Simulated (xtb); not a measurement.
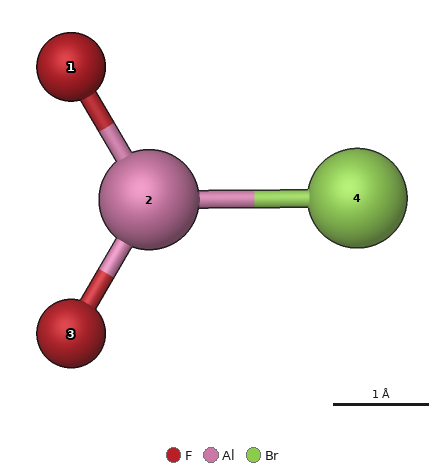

Fig. 1: The input geometry (ball-and-stick view, seen at a tilt; atoms are numbered from 1 in the order of the input). Sticks mark near contacts.

**Geometry relaxation of AlBrF2 (part 1 of 3)**

The run: geometry relaxation of AlBrF2. Method and program: GFN2-xTB (xtb 6.7.1 later snapshot).

The geometry comes from this level: PBE0-D4/def2-TZVP.

**Log**
```
* xtb version 6.7.1
   ID    Z sym.   atoms
    1    9 F      1, 3
    2   13 Al     2
    3   35 Br     4

           -------------------------------------------------
          |                Calculation Setup                |
           -------------------------------------------------

          program call               : xtb --gfn 2 -o vtight --input xcontrol -- input.xyz
          coordinate file            : input.xyz
          omp threads                :                     1

           -------------------------------------------------
          |                 G F N 2 - x T B                 |
           -------------------------------------------------

      * Hamiltonian:
        H0-scaling (s, p, d)           1.850000    2.230000    2.230000
        zeta-weighting                 0.500000
      * Dispersion:
        s8                             2.700000
        a1                             0.520000
        a2                             5.000000
        s9                             5.000000
      * Repulsion:
        kExp                           1.500000    1.000000
        rExp                           1.000000
      * Coulomb:
        alpha                          2.000000
        third order                    shell-resolved
        anisotropic                    true
        a3                             3.000000
        a5                             4.000000
        cn-shift                       1.200000
        cn-exp                         4.000000
        max-rad                        5.000000

          ...................................................
          :                      SETUP                      :
          :.................................................:
          :  # basis functions                  28          :
          :  # atomic orbitals                  26          :
          :  # shells                           10          :
          :  # electrons                        24          :
          :  max. iterations                   250          :
          :  Hamiltonian                  GFN2-xTB          :
          :  restarted?                      false          :
          :  GBSA solvation                  false          :
          :  PC potential                    false          :
          :  electronic temp.          300.0000000     K    :
          :  accuracy                    1.0000000          :
          :  -> integral cutoff          0.2500000E+02      :
          :  -> integral neglect         0.1000000E-07      :
          :  -> SCF convergence          0.1000000E-05 Eh   :
          :  -> wf. convergence          0.1000000E-03 e    :
          :  Broyden damping             0.4000000          :
          :  net charge                          0          :
          :  unpaired electrons                  0          :
          ...................................................

 iter      E             dE          RMSdq      gap      omega  full diag
   1    -14.8227451 -0.148227E+02  0.203E+01    5.60       0.0  T
   2    -14.8805862 -0.578411E-01  0.123E+01    4.28       1.0  T
   3    -14.8840762 -0.348993E-02  0.562E+00    4.63       1.0  T
   4    -14.8942875 -0.102113E-01  0.172E+00    4.20       1.0  T
   5    -14.8931639  0.112354E-02  0.187E+00    4.61       1.0  T
   6    -14.8948345 -0.167059E-02  0.114E+00    4.20       1.0  T
   7    -14.8939587  0.875860E-03  0.118E+00    4.59       1.0  T
   8    -14.8955517 -0.159299E-02  0.773E-01    4.21       1.0  T
   9    -14.8961660 -0.614305E-03  0.105E-01    4.32       1.0  T
  10    -14.8961856 -0.196555E-04  0.135E-02    4.34       3.7  T
  11    -14.8961850  0.629432E-06  0.266E-02    4.34       1.9  T
  12    -14.8961857 -0.742571E-06  0.199E-03    4.34      25.1  T
  13    -14.8961857 -0.734137E-08  0.270E-04    4.34     184.9  T
  14    -14.8961857  0.733813E-11  0.837E-05    4.34     597.0  T

   *** convergence criteria satisfied after 14 iterations ***

         #    Occupation            Energy/Eh            Energy/eV
      -------------------------------------------------------------
         1        2.0000           -0.8664364             -23.5769
       ...           ...                  ...                  ...
         6        2.0000           -0.5483190             -14.9205
         7        2.0000           -0.5446983             -14.8220
         8        2.0000           -0.5445166             -14.8171
         9        2.0000           -0.5345185             -14.5450
        10        2.0000           -0.4953388             -13.4789
        11        2.0000           -0.4726820             -12.8623
        12        2.0000           -0.4697268             -12.7819 (HOMO)
        13                         -0.3101764              -8.4403 (LUMO)
        14                         -0.1870567              -5.0901
        15                         -0.1085884              -2.9548
        16                         -0.0841898              -2.2909
        17                         -0.0813116              -2.2126
       ...                                ...                  ...
        26                          1.6956402              46.1407
      -------------------------------------------------------------
                  HL-Gap            0.1595504 Eh            4.3416 eV
             Fermi-level           -0.3899516 Eh          -10.6111 eV

 SCC (total)                   0 d,  0 h,  0 min,  0.004 sec
 SCC setup                      ...        0 min,  0.000 sec (  1.570%)
 Dispersion                     ...        0 min,  0.000 sec (  0.465%)
 classical contributions        ...        0 min,  0.000 sec (  0.139%)
 integral evaluation            ...        0 min,  0.001 sec ( 15.547%)
 iterations                     ...        0 min,  0.002 sec ( 60.770%)
 molecular gradient             ...        0 min,  0.001 sec ( 19.768%)
 printout                       ...        0 min,  0.000 sec (  1.425%)

         :::::::::::::::::::::::::::::::::::::::::::::::::::::
         ::                     SUMMARY                     ::
         :::::::::::::::::::::::::::::::::::::::::::::::::::::
         :: total energy             -14.850514219856 Eh    ::
         :: gradient norm              0.006018197513 Eh/a0 ::
         :: HOMO-LUMO gap              4.341587447247 eV    ::
         ::.................................................::
         :: SCC energy               -14.896185496181 Eh    ::
         :: -> isotropic ES            0.066726620826 Eh    ::
         :: -> anisotropic ES          0.000035918351 Eh    ::
         :: -> anisotropic XC         -0.014197532051 Eh    ::
         :: -> dispersion             -0.001989284059 Eh    ::
         :: repulsion energy           0.045671276324 Eh    ::
         :: add. restraining           0.000000000000 Eh    ::
         :: total charge               0.000000000000 e     ::
         :::::::::::::::::::::::::::::::::::::::::::::::::::::

      -----------------------------------------------------------
     |                   =====================                   |
     |                        A N C O P T                        |
     |                   =====================                   |
     |               Approximate Normal Coordinate               |
     |                Rational Function Optimizer                |
      -----------------------------------------------------------

          ...................................................
          :                      SETUP                      :
          :.................................................:
          :   optimization level         verytight          :
          :   max. optcycles                   200          :
          :   ANC micro-cycles                  20          :
          :   degrees of freedom                 6          :
          :.................................................:
          :   RF solver                   davidson          :
          :   write xtbopt.log                true          :
          :   linear?                        false          :
          :   energy convergence         0.1000000E-06 Eh   :
          :   grad. convergence          0.2000000E-03 Eh/α :
          :   maximum RF displ.          1.0000000          :
          :   Hlow (freq-cutoff)         0.1000000E-01      :
          :   Hmax (freq-cutoff)         5.0000000          :
          :   S6 in model hess.         20.0000000          :
          ...................................................

generating ANC from exact Hessian ...
Using Lindh-Hessian (1995)
 Shifting diagonal of input Hessian by    9.8583407759479762E-003
 Lowest  eigenvalues of input Hessian
    0.000000    0.000000    0.000000    0.000000    0.000000    0.000000
    0.010000    0.025801    0.092505    0.220332    1.179548    1.784766
 Highest eigenvalues
    0.010000    0.025801    0.092505    0.220332    1.179548    1.784766

........................................................................
.............................. CYCLE    1 ..............................
........................................................................

 iter      E             dE          RMSdq      gap      omega  full diag
   1    -14.8961857 -0.148962E+02  0.201E-05    4.34       0.0  T
   2    -14.8961857 -0.479616E-13  0.792E-06    4.34    6309.2  T
   3    -14.8961857 -0.319744E-13  0.773E-06    4.34    6464.5  T
     SCC iter.                  ...        0 min,  0.001 sec
     gradient                   ...        0 min,  0.001 sec
 * total energy  :   -14.8505142 Eh     change       -0.9446666E-11 Eh
   gradient norm :     0.0060181 Eh/α   predicted     0.0000000E+00 (-100.00%)
   displ. norm   :     0.0328877 α      lambda       -0.1242809E-03
   maximum displ.:     0.0320819 α      in ANC's #3, #4, #5, ...

........................................................................
.............................. CYCLE    2 ..............................
........................................................................

 iter      E             dE          RMSdq      gap      omega  full diag
   1    -14.8941541 -0.148942E+02  0.129E-01    4.27       0.0  T
   2    -14.8941594 -0.534532E-05  0.176E-01    4.27       1.0  T
   3    -14.8941598 -0.381910E-06  0.168E-01    4.27       1.0  T
   4    -14.8941615 -0.165167E-05  0.387E-02    4.27       1.3  T
   5    -14.8941619 -0.448204E-06  0.203E-02    4.27       2.5  T
   6    -14.8941621 -0.143752E-06  0.135E-02    4.27       3.7  T
   7    -14.8941621 -0.805277E-07  0.197E-03    4.27      25.4  T
   8    -14.8941621 -0.259065E-08  0.550E-04    4.27      90.8  T
   9    -14.8941621 -0.124382E-09  0.141E-04    4.27     354.4  T
     SCC iter.                  ...        0 min,  0.001 sec
     gradient                   ...        0 min,  0.001 sec
 * total energy  :   -14.8505434 Eh     change       -0.2919071E-04 Eh
   gradient norm :     0.0077374 Eh/α   predicted    -0.6220833E-04 ( 113.11%)
   displ. norm   :     0.0110773 α      lambda       -0.7193074E-04
   maximum displ.:     0.0085293 α      in ANC's #4, #5, #1, ...

........................................................................
.............................. CYCLE    3 ..............................
........................................................................

 iter      E             dE          RMSdq      gap      omega  full diag
   1    -14.8944153 -0.148944E+02  0.104E-01    4.29       0.0  T
   2    -14.8944167 -0.141421E-05  0.391E-02    4.30       1.3  T
   3    -14.8944171 -0.396132E-06  0.444E-02    4.30       1.1  T
   4    -14.8944175 -0.370532E-06  0.185E-02    4.31       2.7  T
   5    -14.8944175 -0.379026E-07  0.815E-03    4.31       6.1  T
   6    -14.8944175 -0.220200E-07  0.342E-03    4.31      14.6  T
   7    -14.8944175 -0.822795E-08  0.166E-03    4.31      30.2  T
   8    -14.8944175 -0.163732E-08  0.469E-04    4.31     106.6  T
   9    -14.8944175 -0.617568E-10  0.648E-05    4.31     771.6  T
     SCC iter.                  ...        0 min,  0.001 sec
     gradient                   ...        0 min,  0.001 sec
 * total energy  :   -14.8505939 Eh     change       -0.5049981E-04 Eh
   gradient norm :     0.0032955 Eh/α   predicted    -0.3596988E-04 ( -28.77%)
   displ. norm   :     0.0285141 α      lambda       -0.4127442E-04
   maximum displ.:     0.0234434 α      in ANC's #1, #4, #3, ...

........................................................................
.............................. CYCLE    4 ..............................
........................................................................

 iter      E             dE          RMSdq      gap      omega  full diag
   1    -14.8941991 -0.148942E+02  0.248E-01    4.31       0.0  T
   2    -14.8942089 -0.981211E-05  0.154E-01    4.33       1.0  T
   3    -14.8942093 -0.418834E-06  0.958E-02    4.33       1.0  T
   4    -14.8942084  0.945774E-06  0.422E-02    4.34       1.2  T
   5    -14.8942097 -0.135043E-05  0.813E-03    4.33       6.1  T
   6    -14.8942097 -0.343094E-08  0.400E-03    4.33      12.5  T
   7    -14.8942097 -0.793695E-08  0.212E-03    4.33      23.6  T
   8    -14.8942097 -0.260501E-08  0.710E-04    4.33      70.4  T
   9    -14.8942097 -0.236771E-09  0.157E-04    4.33     318.1  T
     SCC iter.                  ...        0 min,  0.001 sec
     gradient                   ...        0 min,  0.001 sec
 * total energy  :   -14.8506019 Eh     change       -0.8039348E-05 Eh
   gradient norm :     0.0017063 Eh/α   predicted    -0.2065419E-04 ( 156.91%)
   displ. norm   :     0.0750033 α      lambda       -0.6250832E-04
   maximum displ.:     0.0664118 α      in ANC's #1, #3, #4, ...

........................................................................
.............................. CYCLE    5 ..............................
........................................................................

 iter      E             dE          RMSdq      gap      omega  full diag
   1    -14.8933339 -0.148933E+02  0.551E-01    4.33       0.0  T
   2    -14.8934072 -0.732506E-04  0.354E-01    4.35       1.0  T
   3    -14.8934111 -0.392806E-05  0.213E-01    4.35       1.0  T
   4    -14.8934109  0.169552E-06  0.203E-02    4.36       2.5  T
   5    -14.8934113 -0.361589E-06  0.181E-02    4.36       2.8  T
   6    -14.8934114 -0.980248E-07  0.689E-03    4.36       7.3  T
   7    -14.8934114 -0.201477E-07  0.404E-03    4.36      12.4  T
   8    -14.8934114 -0.769361E-08  0.139E-03    4.36      35.9  T
   9    -14.8934114 -0.738073E-09  0.250E-04    4.36     200.0  T
  10    -14.8934114 -0.121592E-10  0.147E-04    4.36     339.5  T
     SCC iter.                  ...        0 min,  0.001 sec
     gradient                   ...        0 min,  0.001 sec
 * total energy  :   -14.8505234 Eh     change        0.7853709E-04 Eh
   gradient norm :     0.0071893 Eh/α   predicted    -0.3133113E-04 (-139.89%)
   displ. norm   :     0.0328002 α      lambda       -0.1338450E-03
   maximum displ.:     0.0280614 α      in ANC's #1, #4, #3, ...

........................................................................
.............................. CYCLE    6 ..............................
........................................................................

 iter      E             dE          RMSdq      gap      omega  full diag
   1    -14.8939009 -0.148939E+02  0.258E-01    4.36       0.0  T
   2    -14.8939149 -0.139510E-04  0.150E-01    4.35       1.0  T
   3    -14.8939156 -0.713586E-06  0.103E-01    4.35       1.0  T
   4    -14.8939148  0.748604E-06  0.397E-02    4.34       1.3  T
   5    -14.8939160 -0.119385E-05  0.776E-03    4.34       6.4  T
   6    -14.8939160 -0.626092E-08  0.362E-03    4.34      13.8  T
   7    -14.8939160 -0.528203E-08  0.215E-03    4.34      23.3  T
   8    -14.8939160 -0.266197E-08  0.783E-04    4.34      63.9  T
   9    -14.8939160 -0.300878E-09  0.168E-04    4.34     297.4  T
     SCC iter.                  ...        0 min,  0.001 sec
     gradient                   ...        0 min,  0.001 sec
 * total energy  :   -14.8506108 Eh     change       -0.8737855E-04 Eh
   gradient norm :     0.0022299 Eh/α   predicted    -0.6699530E-04 ( -23.33%)
   displ. norm   :     0.0177905 α      lambda       -0.2279775E-04
   maximum displ.:     0.0175343 α      in ANC's #1, #5, #3, ...

........................................................................
.............................. CYCLE    7 ..............................
........................................................................
```

Run time: the xtb run behind this (4 atoms in its input) needed 0.05 s on one thread of Arm Neoverse V1. Command: `xtb --gfn 2 -o vtight --input xcontrol -- input.xyz > out.txt 2> xtb.err`. The host was shared with other jobs, which can slow a run.
